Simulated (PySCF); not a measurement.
# C$_{4}$H$_{11}$N, SMILES `CC(C)(C)N`: electronic structure

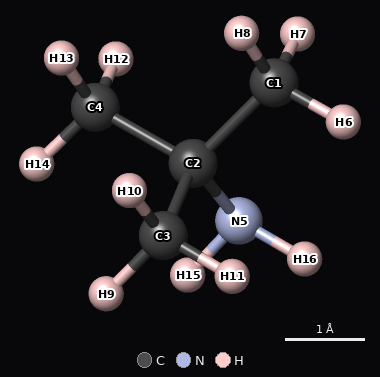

The molecule, with its atoms numbered as below. No frequency check shows the geometry to be a minimum.

Cartesian coordinates (Å):

```
C1      -1.2525   -0.7935    0.3673
C2       0.0000   -0.0040   -0.0195
C3      -0.0010    1.3560    0.6992
C4       1.2536   -0.7919    0.3674
N5      -0.0001    0.1350   -1.4726
H6      -2.1494   -0.2325    0.1133
H7      -1.2719   -1.7352   -0.1739
H8      -1.2620   -0.9971    1.4347
H9       0.8823    1.9317    0.4255
H10     -0.0006    1.2196    1.7777
H11     -0.8849    1.9306    0.4255
H12      1.2742   -1.7336   -0.1739
H13      1.2633   -0.9955    1.4347
H14      2.1498   -0.2296    0.1133
H15      0.8194    0.6492   -1.7778
H16     -0.8202    0.6481   -1.7778
```

Part 1: Bonding charge

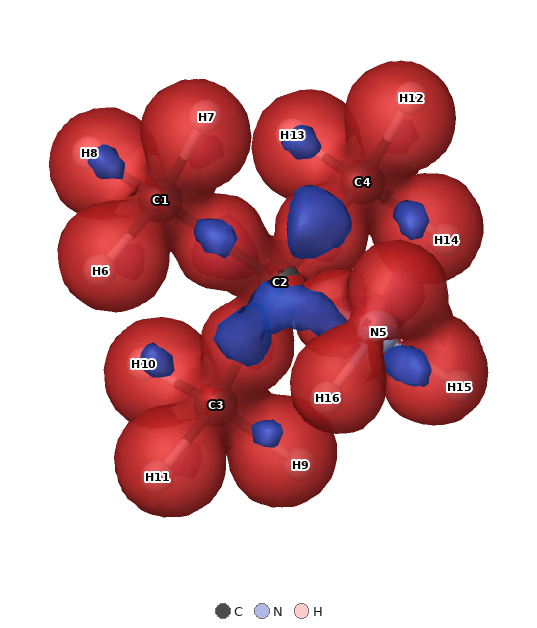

Deformation density (molecule less spherical, spin-averaged free atoms at the same positions), surfaces at ±0.1 e/Å³; red: gain, blue: loss.

Computed with PySCF, BLYP/def2-SVPD, geometry: GFN2-xTB.

Q: Describe the bonding that the map shows.

A: N5–H15 and N5–H16: +0.79 e/Å³ at the bond critical point (bond length 1.01 Å). C1–H7 and C4–H12: +0.66 e/Å³ at the bond critical point (bond length 1.09 Å). C1–H8 and C4–H13: +0.65 e/Å³ at the bond critical point (bond length 1.09 Å). C3–H10: +0.65 e/Å³ at the bond critical point (bond length 1.09 Å). C3–H11 and C3–H9: +0.64 e/Å³ at the bond critical point (bond length 1.09 Å). C1–H6 and C4–H14: +0.64 e/Å³ at the bond critical point (bond length 1.09 Å). C2–C4 and C1–C2: +0.46 e/Å³ at the bond critical point (bond length 1.53 Å). C2–C3: +0.46 e/Å³ at the bond critical point (bond length 1.54 Å). C2–N5: +0.32 e/Å³ at the bond critical point (bond length 1.46 Å). In all, 3.1 electrons gather in the regions of gain relative to the promolecule.

Q: Where do the Hirshfeld charges lie?

A: The highest Hirshfeld charge is on H15 and H16 (+0.09 e), the lowest on N5 (−0.20 e).

Part 2: Bond critical points

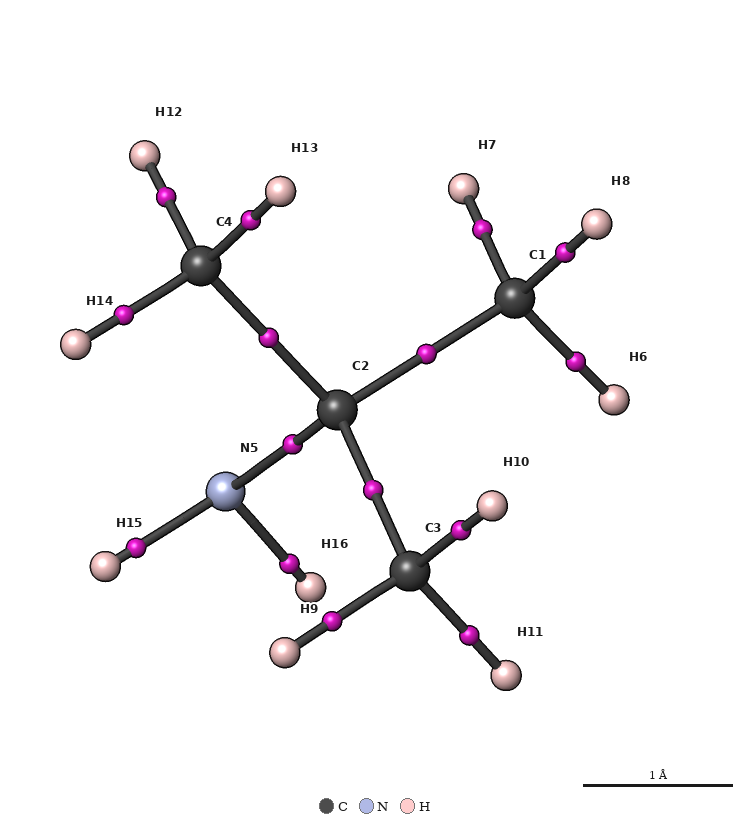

Molecular graph of the electron density (QTAIM): bond paths, bond critical points (magenta), ring points (cyan, if any); weak paths are dashed.

Q: How many critical points of each kind are there, and does the count close?

A: 16 nuclei, 15 bond, 0 ring and 0 cage critical points: 16 − 15 + 0 − 0 = 1, as the Poincaré–Hopf relation requires.

Q: Give the properties at the bond critical points.

A:
```
            bond  length (Å)  ρ (a.u.)  ∇²ρ (a.u.)     ε  H (a.u.)
N5–H15 (2 alike)       1.014     0.337       −1.52  0.04    −0.436
 C1–H7 (2 alike)       1.086     0.278       −1.01  0.00    −0.299
 C1–H8 (2 alike)       1.087     0.277       −1.00  0.00    −0.296
          C3–H10       1.087     0.276       −0.99  0.00    −0.295
 C1–H6 (2 alike)       1.088     0.276       −0.98  0.00    −0.294
C3–H11 (2 alike)       1.089     0.275       −0.98  0.00    −0.293
           C2–N5       1.460     0.268       −0.72  0.04    −0.295
 C2–C4 (2 alike)       1.530     0.245       −0.55  0.02    −0.194
           C2–C3       1.538     0.242       −0.54  0.02    −0.189
```

Q: What kind of interaction is C1–H7?

A: Shared-shell (covalent): ρ = 0.278, ∇²ρ = −1.01, H = −0.299 a.u.

Part 3: Local ionisation energy

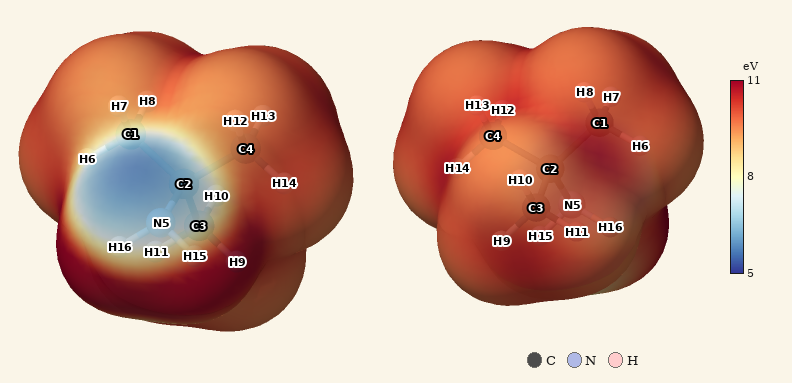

Average local ionisation energy on the surface of electron density 0.001 a.u. (back view left, front view right).

Q: Where are the most loosely bound electrons on this surface?

A: The lowest value is 5.9 eV, 2.1 Å from N5. Further minima include 8.1 eV, near H16 (1.72 Å) and H15 (1.85 Å), over N5 (2.1 Å); 9.5 eV, 1.4 Å from H10. For comparison, the highest occupied orbital lies at −5.3 eV.

Part 4: Excited states

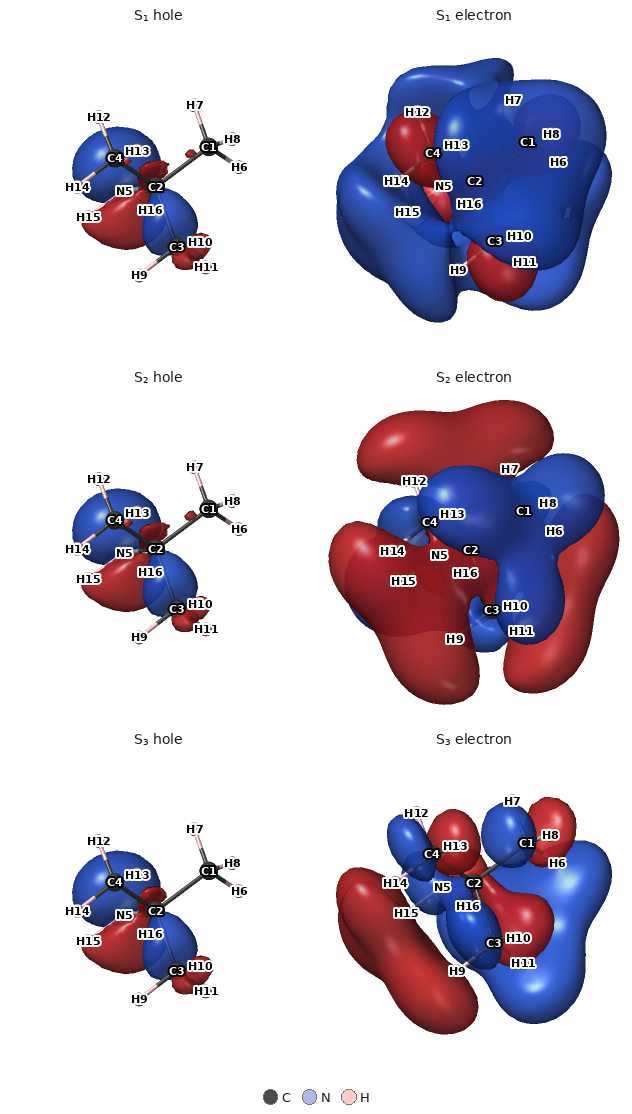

Leading natural transition orbitals (full linear response singlet states).

PySCF calculation, PBE/6-31G*, gas phase; geometry: GFN2-xTB. Without diffuse functions Rydberg states are missing, so the states' numbers hold for this basis only.

Q: Give the energy and character of each state.

A: By state:
- S₁: 6.22 eV (199 nm), f = 0.012, partly diffuse acceptor orbital, which a basis without diffuse functions describes poorly; the leading pair carries 100 %; hole on N5 (68 %), C2 and C3 (7 % each) and H15 and H16 (5 % each), electron on H15 and H16 (10 % each), N5 (9 %) and C3 (8 %) (atom shares of so diffuse an orbital are rough); their centroids lie 1.2 Å apart.
- S₂: 7.82 eV (159 nm), f = 0.001 (very weak), partly diffuse acceptor orbital, which a basis without diffuse functions describes poorly; the leading pair carries 100 %; hole on N5 (68 %), C2 and C3 (7 % each) and H15 and H16 (5 % each), electron on C1, C3 and C4 (9 % each), N5 (7 %) and H7, H9, H11, H12 and H14 (7 % each) (atom shares of so diffuse an orbital are rough); their centroids lie 1.3 Å apart; S₃ lies within 0.1 eV of it.
- S₃: 7.85 eV (158 nm), f = 0.017, partly diffuse acceptor orbital, which a basis without diffuse functions describes poorly; the leading pair carries 100 %; hole on N5 (68 %), C2 and C3 (7 % each) and H15 and H16 (5 % each), electron on C3 (11 %), H15 and H16 (11 % each) and N5 (10 %) (atom shares of so diffuse an orbital are rough); their centroids lie 1.0 Å apart; S₂ lies within 0.1 eV of it.

Part 5: Removing or adding an electron

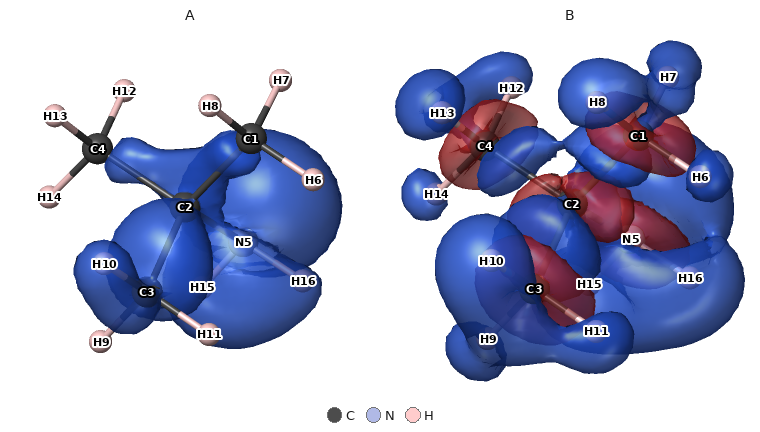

The Fukui function f⁻ from two separate SCF calculations and the density of the HOMO, at ±0.015 e/Å³ (blue positive, red negative).

Level of theory: PBE/6-31+G* (PySCF), at a geometry from GFN2-xTB.

Q: Which panel is which, and how good is the frozen-orbital picture?

A: B is f⁻ (it has negative regions), A the HOMO density. The HOMO lies on N5 (66 %), C2 and C3 (8 % each) and H15 and H16 (5 % each); f⁻ (Hirshfeld-condensed) is largest on N5 (0.30); the vertical ionisation energy is 8.86 eV. Relaxation shifts 38 % of the electron between atoms. The orbital energy is −5.27 eV.

Part 6: Localised orbitals

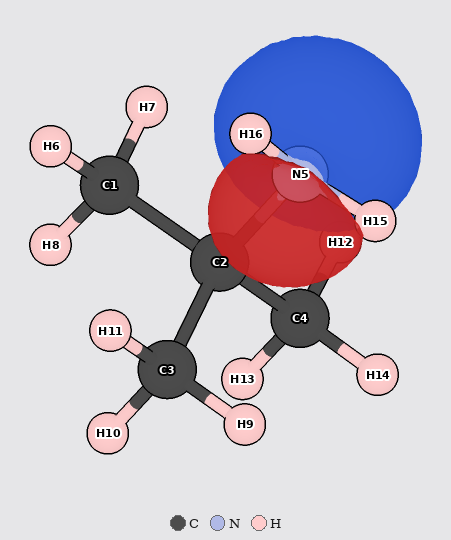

Pipek–Mezey orbitals, occupied; each surface holds about 85 % of the orbital's density. Energies are diagonal elements of the Fock matrix.

Level of theory: HF/def2-TZVP (PySCF), at a geometry from GFN2-xTB.

Q: What does this orbital represent?

A: Lone pair on N5 (sp4-type) (N5 98 %; −12.5 eV).

Q: How do all the valence pairs divide up?

A: 16 pairs: 15 σ bonds and 1 lone pair.

Part 7: Stretching a bond

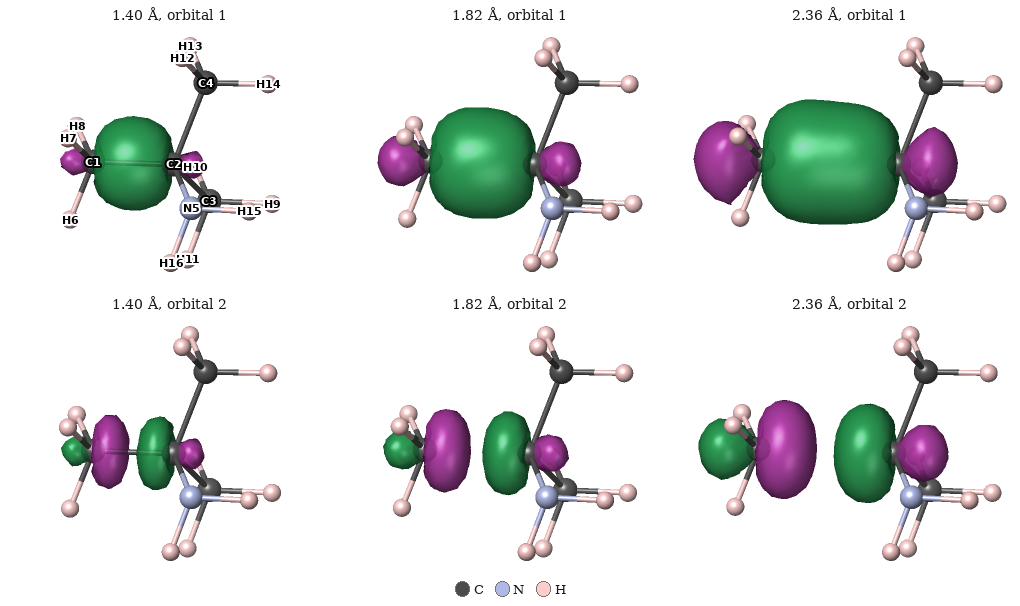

Rigid stretch of the C1–C2 bond. The two CASSCF(2,2) natural orbitals nearest half filling (orbital 1 the more occupied).

Method: 6-31G* basis; geometry: GFN2-xTB; program: PySCF.

Q: How do the occupations change along the stretch?

A: 1.40 Å: 1.99 and 0.01; 1.82 Å: 1.96 and 0.04; 2.36 Å: 1.83 and 0.17. At the longest distance computed (4.26 Å) they are 1.08 and 0.92, and the effective number of unpaired electrons is 2.0.

Q: Where does the UHF solution part from RHF?

A: Between 2.05 Å (⟨S²⟩ = 0, the two coincide) and 2.36 Å (⟨S²⟩ = 0.57); at 4.26 Å ⟨S²⟩ is 1.01 and UHF lies 5.0 eV below RHF.

Q: How much energy does the stretch cost?

A: By CASSCF, 4.0 eV from the lowest point of the scan (1.52 Å) to 4.26 Å; RHF gives 8.4 eV from its own lowest point. The fragments aren't relaxed and dynamic correlation is missing, so this isn't a bond dissociation energy.

Time and hardware: 5 timed runs behind this (inputs of 16 atoms) needed 9.3 s to 13 min of wall time each (median 2.9 min), on one thread of Arm Neoverse N1. The hosts were shared with other jobs.
